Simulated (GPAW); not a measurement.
C2H4Sn: molecular dynamics

System: C2H4Sn (Sn(CCH)H3), SMILES [H][Sn]([H])([H])[C]#C.
Method: OLYP/szp(dzp), RKS, scalar-relativistic datasets (GPAW 26.7.0).

The geometry comes from this level: GFN2-xTB.

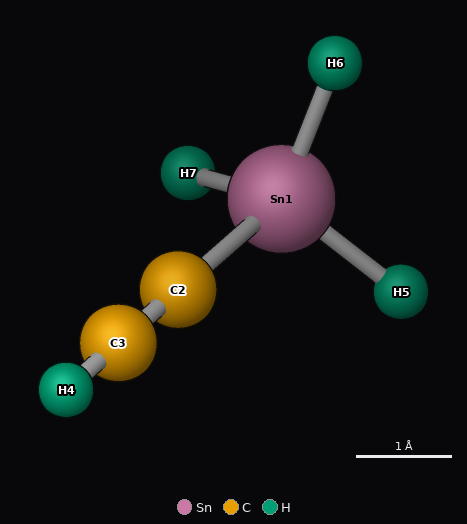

Figure 1. The structure as given in the input (ball-and-stick view, seen at a tilt; atoms are numbered from 1 in the order of the input). Sticks mark near contacts.

**Input (run.py)**
```python
import numpy as np
from ase import Atoms, units
from ase.md.andersen import Andersen
from ase.md.velocitydistribution import MaxwellBoltzmannDistribution, Stationary, ZeroRotation
from gpaw import GPAW, setup_paths
from gpaw.atom.configurations import parameters
from gpaw.atom.generator import Generator

# Structure
atoms = Atoms('SnCCHHHH',
    positions=[[ -0.007330,  -0.006120,  -1.150470],
               [ -0.001510,   0.004980,   0.909150],
               [  0.009030,   0.014060,   2.110210],
               [  0.020010,   0.019930,   3.162790],
               [  1.557680,  -0.008800,  -1.676400],
               [ -0.793740,   1.343520,  -1.685320],
               [ -0.784140,  -1.367570,  -1.669960]])
atoms.center(vacuum=5.0)

# PAW datasets for this functional
for symbol in ['C', 'H', 'Sn']:
    Generator(symbol, xcname='GGA_X_OPTX+GGA_C_LYP', scalarrel=True, nofiles=True, txt=None).run(**parameters[symbol])
setup_paths.insert(0, '.')

# GPAW settings
calculator = GPAW(mode='lcao',
                  basis='szp(dzp)',
                  h=0.18,
                  xc='GGA_X_OPTX+GGA_C_LYP',
                  maxiter=150,
                  symmetry='off',
                  txt='molecule.txt')
atoms.calc = calculator

rng = np.random.default_rng(853)
MaxwellBoltzmannDistribution(atoms, temperature_K=300, rng=rng)
Stationary(atoms)
ZeroRotation(atoms)
dyn = Andersen(atoms, timestep=1.0 * units.fs, temperature_K=300, andersen_prob=0.05, rng=rng, trajectory='md.traj', logfile='-')
dyn.run(20)
```

Run on 1 thread of Arm Neoverse V2, 24 GiB of memory available, shared host.

Launch command:
```bash
python3 run.py
```

**Log**
```
DeprecationWarning: Use thermalize_momenta
Time[ps]      Etot[eV]     Epot[eV]     Ekin[eV]    T[K]
0.0000         -25.9574     -26.2114       0.2539   280.7
0.0010         -25.9571     -26.2395       0.2824   312.1
0.0020         -26.0361     -26.4008       0.3647   403.1
0.0030         -26.0485     -26.5459       0.4974   549.7
0.0040         -26.0467     -26.5790       0.5323   588.3
0.0050         -26.0432     -26.5194       0.4762   526.2
0.0060         -26.0400     -26.4170       0.3771   416.7
0.0070         -26.0932     -26.3324       0.2392   264.4
0.0080         -26.0932     -26.2812       0.1880   207.8
0.0090         -26.0962     -26.2843       0.1881   207.9
0.0100         -26.0949     -26.3080       0.2132   235.6
0.0110         -26.1321     -26.3785       0.2464   272.3
0.0120         -26.1388     -26.4895       0.3507   387.6
0.0130         -26.1490     -26.6116       0.4627   511.3
0.0140         -26.1522     -26.6576       0.5053   558.5
0.0150         -26.1502     -26.5971       0.4469   493.9
0.0160         -26.3429     -26.5402       0.1973   218.0
0.0170         -26.3679     -26.4839       0.1160   128.2
0.0180         -26.3307     -26.4572       0.1265   139.8
0.0190         -26.3308     -26.4731       0.1424   157.3
0.0200         -26.3221     -26.5101       0.1880   207.7
```

**Trajectory as extended XYZ (Å, eV, eV/Å), 21 frames, from step=0 to step=20**
```
7
Properties=species:S:1:pos:R:3:forces:R:3 step=0 time_fs=0.0 energy=-26.21139 temperature=280.7
Sn    5.7864    6.3614    5.5348    0.0018  -0.0044   0.2546
C     5.7922    6.3726    7.5945   -0.0446  -0.0301  -3.9197
C     5.8028    6.3816    8.7955    0.0088   0.0192   1.2926
H     5.8137    6.3875    9.8481    0.0346   0.0230   3.6046
H     7.3514    6.3588    5.0089    1.3894   0.0043  -0.4097
H     5.0000    7.7111    5.0000   -0.6956   1.1919  -0.4067
H     5.0096    5.0000    5.0154   -0.6947  -1.2019  -0.3957
7
Properties=species:S:1:pos:R:3:forces:R:3 step=1 time_fs=1.0 energy=-26.23952 temperature=312.1
Sn    5.7874    6.3618    5.5348   -0.3105  -0.0765   0.0318
C     5.7867    6.3693    7.5997   -0.0423  -0.0481  -4.7506
C     5.8047    6.3822    8.7945    0.0426   0.0133   1.7325
H     5.8097    6.3983    9.8411    0.0236   0.0524   3.8915
H     7.3512    6.3502    4.9781    1.2438   0.0110  -0.3552
H     4.9641    7.7188    4.9955   -0.4951   0.8736  -0.2751
H     4.9785    4.9835    5.0133   -0.4705  -0.8209  -0.2482
7
Properties=species:S:1:pos:R:3:forces:R:3 step=2 time_fs=2.0 energy=-26.40080 temperature=403.1
Sn    5.7882    6.3621    5.5348   -0.4617  -0.2558  -0.3079
C     5.7811    6.3660    7.6010   -0.0218  -0.0528  -4.9111
C     5.8064    6.3828    8.7949    0.0748   0.0411   3.2537
H     5.8057    6.4095    9.8714    0.0127   0.0402   2.4695
H     7.3627    6.3417    4.9438    0.9326   0.0065  -0.2412
H     4.9480    7.7349    4.9885   -0.3233   0.6132  -0.1767
H     4.9428    4.9591    5.0088   -0.2011  -0.4029  -0.1066
7
Properties=species:S:1:pos:R:3:forces:R:3 step=3 time_fs=3.0 energy=-26.54586 temperature=549.7
Sn    5.7889    6.3621    5.5347   -0.5517  -0.3696  -0.7562
C     5.7754    6.3656    7.5984    0.0125  -0.0367  -4.2186
C     5.8082    6.3831    8.7979    0.0732   0.0897   4.5308
H     5.8018    6.4209    9.9253    0.0186  -0.0095   0.5224
H     7.3832    6.3330    4.9072    0.5194   0.0074  -0.0710
H     4.9288    7.7566    4.9797   -0.1126   0.3194  -0.0576
H     4.9051    4.9306    5.0034    0.0672   0.0125   0.0488
7
Properties=species:S:1:pos:R:3:forces:R:3 step=4 time_fs=4.0 energy=-26.57904 temperature=588.3
Sn    5.7896    6.3622    5.5347   -0.5951  -0.4250  -1.2584
C     5.7697    6.3651    7.5920    0.0537  -0.0234  -2.6918
C     5.8101    6.3835    8.8041    0.0316   0.1403   4.6181
H     5.7980    6.4322    9.9838    0.0291  -0.0784  -0.9838
H     7.4086    6.3244    4.8695    0.1041   0.0067   0.0844
H     4.9085    7.7814    4.9698    0.0842   0.0180   0.0636
H     4.8680    4.9022    4.9978    0.2944   0.3600   0.1609
7
Properties=species:S:1:pos:R:3:forces:R:3 step=5 time_fs=5.0 energy=-26.51940 temperature=526.2
Sn    5.7902    6.3621    5.5346   -0.6114  -0.4394  -1.7435
C     5.7640    6.3647    7.5833    0.1201  -0.0132  -0.6272
C     5.8120    6.3841    8.8139   -0.0368   0.1810   3.6066
H     5.7946    6.4427   10.0328    0.0448  -0.1299  -1.8506
H     7.4351    6.3158    4.8325   -0.2709   0.0189   0.2605
H     4.8890    7.8063    4.9606    0.2487  -0.2445   0.1491
H     4.8338    4.8772    4.9939    0.4783   0.6232   0.2371
7
Properties=species:S:1:pos:R:3:forces:R:3 step=6 time_fs=6.0 energy=-26.41705 temperature=416.7
Sn    5.7908    6.3621    5.5343   -0.6151  -0.4281  -2.1680
C     5.7585    6.3642    7.5742    0.2106   0.0296   1.5547
C     5.8138    6.3847    8.8267   -0.1226   0.1850   1.9448
H     5.7916    6.4520   10.0640    0.0579  -0.1632  -2.2460
H     7.4589    6.3075    4.7981   -0.5516   0.0359   0.3966
H     4.8719    7.8289    4.9528    0.3896  -0.4546   0.2204
H     4.8042    4.8583    4.9922    0.6148   0.8070   0.2915
7
Properties=species:S:1:pos:R:3:forces:R:3 step=7 time_fs=7.0 energy=-26.33243 temperature=264.4
Sn    5.7914    6.3620    5.5337   -0.6726  -0.3994  -2.4288
C     5.7531    6.3638    7.5661    0.2886   0.0677   3.4957
C     5.8156    6.3856    8.8408   -0.2137   0.1492   0.0384
H     5.7891    6.4598   10.0736    0.0633  -0.1665  -2.1585
H     7.4774    6.2994    4.7958   -0.6800   0.0483   0.4390
H     4.8585    7.8472    4.9469    0.4985  -0.5996   0.2691
H     4.7804    4.8470    4.9931    0.7030   0.9168   0.3138
7
Properties=species:S:1:pos:R:3:forces:R:3 step=8 time_fs=8.0 energy=-26.28117 temperature=207.8
Sn    5.7919    6.3618    5.5328   -0.7100  -0.3622  -2.5682
C     5.7479    6.3634    7.5609    0.3731   0.0924   5.0008
C     5.8172    6.3865    8.8550   -0.2813   0.1187  -1.8922
H     5.7873    6.4659   10.0626    0.0575  -0.1528  -1.6314
H     7.4895    6.2919    4.7978   -0.7507   0.0547   0.4601
H     4.8499    7.8597    4.9436    0.5718  -0.6989   0.3003
H     4.7634    4.8445    4.9970    0.7450   0.9515   0.3132
7
Properties=species:S:1:pos:R:3:forces:R:3 step=9 time_fs=9.0 energy=-26.28425 temperature=207.9
Sn    5.7923    6.3619    5.5315   -0.7333  -0.3211  -2.4958
C     5.7431    6.3605    7.5630    0.4316   0.1279   5.6401
C     5.8186    6.3878    8.8673   -0.3043   0.0388  -3.5188
H     5.7860    6.4708   10.0356    0.0357  -0.1000  -0.6683
H     7.4943    6.2851    4.8039   -0.7612   0.0537   0.4565
H     4.8468    7.8657    4.9429    0.6020  -0.7343   0.3103
H     4.7535    4.8514    5.0036    0.7556   0.9284   0.2903
7
Properties=species:S:1:pos:R:3:forces:R:3 step=10 time_fs=10.0 energy=-26.30804 temperature=235.6
Sn    5.7927    6.3621    5.5300   -0.7409  -0.2827  -2.2756
C     5.7386    6.3570    7.5698    0.4561   0.1593   5.7192
C     5.8197    6.3884    8.8768   -0.3047  -0.0625  -4.9857
H     5.7850    6.4741   10.0022    0.0052  -0.0147   0.5714
H     7.4919    6.2781    4.8143   -0.7176   0.0593   0.4170
H     4.8494    7.8641    4.9451    0.5977  -0.7099   0.3024
H     4.7508    4.8665    5.0129    0.7211   0.8445   0.2537
7
Properties=species:S:1:pos:R:3:forces:R:3 step=11 time_fs=11.0 energy=-26.37846 temperature=272.3
Sn    5.7930    6.3623    5.5281   -0.7298  -0.2335  -1.9078
C     5.7344    6.3537    7.5810    0.4664   0.1720   5.1557
C     5.8206    6.3890    8.8822   -0.2928  -0.1089  -5.2650
H     5.7841    6.4773    9.9896   -0.0125   0.0301   1.1685
H     7.4826    6.2717    4.8286   -0.6179   0.0574   0.3634
H     4.8577    7.8556    4.9502    0.5546  -0.6223   0.2722
H     4.7550    4.8897    5.0246    0.6485   0.7222   0.2047
7
Properties=species:S:1:pos:R:3:forces:R:3 step=12 time_fs=12.0 energy=-26.48951 temperature=387.6
Sn    5.7932    6.3625    5.5263   -0.6219  -0.1724  -1.4814
C     5.7306    6.3505    7.5965    0.4491   0.1723   3.9541
C     5.8212    6.3895    8.8836   -0.2588  -0.0985  -4.4271
H     5.7830    6.4807    9.9884   -0.0109   0.0367   1.2390
H     7.4674    6.2659    4.8167   -0.5378   0.0589   0.3639
H     4.8713    7.8412    4.9580    0.4695  -0.4805   0.2291
H     4.7655    4.9198    5.0385    0.5089   0.4944   0.1225
7
Properties=species:S:1:pos:R:3:forces:R:3 step=13 time_fs=13.0 energy=-26.61162 temperature=511.3
Sn    5.7934    6.3626    5.5243   -0.5037  -0.0911  -0.9253
C     5.7272    6.3474    7.6152    0.4045   0.1419   2.1023
C     5.8217    6.3900    8.8813   -0.2021  -0.0180  -2.4386
H     5.7819    6.4845    9.9989    0.0173  -0.0072   0.7616
H     7.4470    6.2606    4.8203   -0.3849   0.0565   0.3146
H     4.8895    7.8223    4.9679    0.3511  -0.2737   0.1609
H     4.7808    4.9546    5.0534    0.3127   0.2197   0.0356
7
Properties=species:S:1:pos:R:3:forces:R:3 step=14 time_fs=14.0 energy=-26.65756 temperature=558.5
Sn    5.7936    6.3627    5.5224   -0.3149   0.0466  -0.3727
C     5.7242    6.3447    7.6357    0.3065   0.0631  -0.2759
C     5.8220    6.3907    8.8772   -0.1061   0.1120   0.3334
H     5.7810    6.4886   10.0170    0.0541  -0.0701   0.0480
H     7.4231    6.2562    4.8037   -0.2239   0.0553   0.2957
H     4.9013    7.8010    4.9796    0.2348  -0.0490   0.0966
H     4.7992    4.9918    5.0689    0.0519  -0.1433  -0.0855
7
Properties=species:S:1:pos:R:3:forces:R:3 step=15 time_fs=15.0 energy=-26.59712 temperature=493.9
Sn    5.7938    6.3627    5.5205   -0.0913   0.1998   0.1949
C     5.7214    6.3421    7.6559    0.1818  -0.0136  -2.8805
C     5.8223    6.3915    8.8734    0.0268   0.2557   3.2778
H     5.7806    6.4919   10.0354    0.0882  -0.1265  -0.6105
H     7.3969    6.2523    4.7899   -0.0221   0.0477   0.2493
H     4.9154    7.7792    4.9921    0.0947   0.2205   0.0117
H     4.8180    5.0277    5.0835   -0.2351  -0.5671  -0.2157
7
Properties=species:S:1:pos:R:3:forces:R:3 step=16 time_fs=16.0 energy=-26.54021 temperature=218.0
Sn    5.7940    6.3628    5.5199    0.1559   0.3111   0.5725
C     5.7188    6.3398    7.6612    0.1730  -0.0348  -3.4451
C     5.8225    6.3925    8.8736    0.0852   0.2257   3.0825
H     5.7811    6.4941   10.0116    0.0661  -0.0693   0.0663
H     7.3706    6.2489    4.7798    0.1808   0.0320   0.1890
H     4.9304    7.7595    5.0164   -0.0952   0.5407  -0.1158
H     4.8346    5.0581    5.0974   -0.5412  -0.9869  -0.3524
7
Properties=species:S:1:pos:R:3:forces:R:3 step=17 time_fs=17.0 energy=-26.48394 temperature=128.2
Sn    5.7942    6.3630    5.5194    0.2375   0.2255   0.8385
C     5.7163    6.3374    7.6636    0.1946  -0.0447  -3.4044
C     5.8229    6.3937    8.8762    0.1115   0.1555   2.1773
H     5.7822    6.4956    9.9884    0.0336   0.0003   0.8885
H     7.3460    6.2458    4.7715    0.3783   0.0261   0.1121
H     4.9444    7.7451    5.0396   -0.2660   0.7936  -0.2092
H     4.8461    5.0660    5.1080   -0.6951  -1.1711  -0.4057
7
Properties=species:S:1:pos:R:3:forces:R:3 step=18 time_fs=18.0 energy=-26.45720 temperature=139.8
Sn    5.7945    6.3631    5.5192    0.1525  -0.0386   0.9252
C     5.7140    6.3351    7.6637    0.2402  -0.0569  -2.8767
C     5.8233    6.3951    8.8809    0.0983   0.0679   0.9407
H     5.7836    6.4972    9.9739    0.0077   0.0715   1.5889
H     7.3250    6.2461    4.7562    0.5636   0.0225   0.0627
H     4.9560    7.7382    5.0610   -0.4019   0.9967  -0.2732
H     4.8509    5.0627    5.0824   -0.6452  -1.0851  -0.3669
7
Properties=species:S:1:pos:R:3:forces:R:3 step=19 time_fs=19.0 energy=-26.47312 temperature=157.3
Sn    5.7947    6.3633    5.5191   -0.0521  -0.3289   0.8769
C     5.7119    6.3327    7.6614    0.3095  -0.0490  -2.0369
C     5.8238    6.3965    8.8863    0.0435   0.0087  -0.0606
H     5.7850    6.4994    9.9747   -0.0022   0.0931   1.7721
H     7.3094    6.2465    4.7414    0.6817   0.0197   0.0150
H     4.9636    7.7409    5.0798   -0.4711   1.0854  -0.3006
H     4.8495    5.0491    5.0532   -0.4854  -0.8341  -0.2695
7
Properties=species:S:1:pos:R:3:forces:R:3 step=20 time_fs=20.0 energy=-26.51009 temperature=207.7
Sn    5.7946    6.3636    5.5191   -0.2254  -0.7398   0.7473
C     5.7097    6.3303    7.6575    0.3926  -0.0289  -1.0522
C     5.8277    6.3981    8.8917   -0.0623  -0.0023  -0.5336
H     5.7862    6.5026    9.9925    0.0107   0.0545   1.3004
H     7.3001    6.2473    4.7268    0.7189   0.0193   0.0188
H     4.9665    7.7375    5.0957   -0.5543   1.2001  -0.3455
H     4.8431    5.0275    5.0216   -0.2729  -0.5063  -0.1501
```

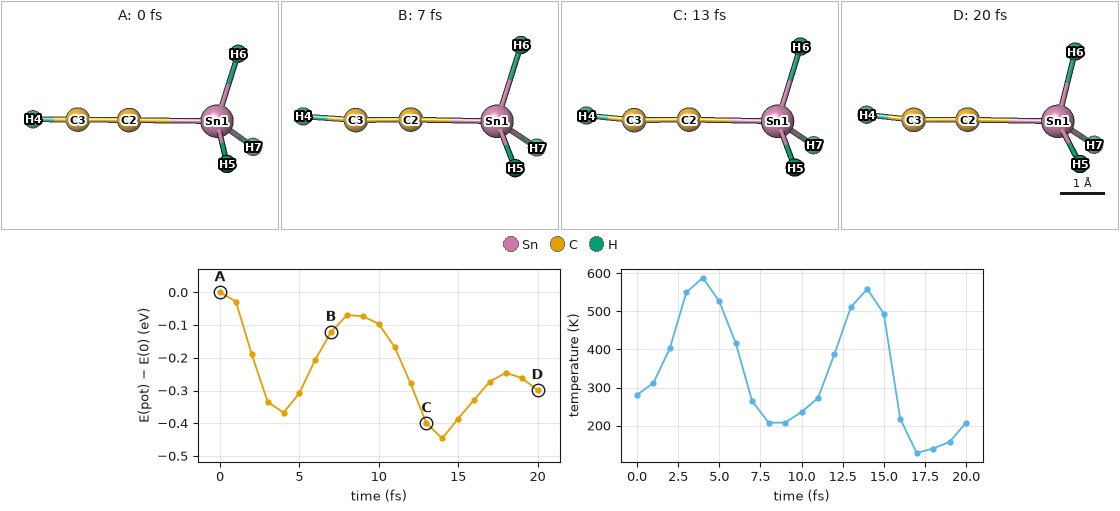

Figure 2. Frames of the molecular dynamics (ball-and-stick, seen at a tilt) above the curves, on which the letters mark them. The trajectory kept here has 21 frames over 20 fs. The temperature starts at 281 K, ranges from 128 to 588 K and averages 301 K over the second half. The potential energy ends 0.299 eV below its first value. After an unweighted best fit of the last frame on the first, the root-mean-square displacement is 0.14 Å, and H5 has moved furthest (0.26 Å).

**Key numbers**

```json
{"quantity": "outcome", "value": "finished"}
{"quantity": "mean temperature over the second half", "value": "301 K"}
{"quantity": "trajectory", "value": "21 frames kept, 20 fs"}
{"quantity": "basis functions (step not recorded)", "value": "48"}
{"quantity": "wall time", "value": "2.2 min"}
{"quantity": "peak memory", "value": "0.93 GiB"}
```

The record of the run, not the program, notes: datasets made with stock radii, not tested. So short a trajectory is not equilibrated.
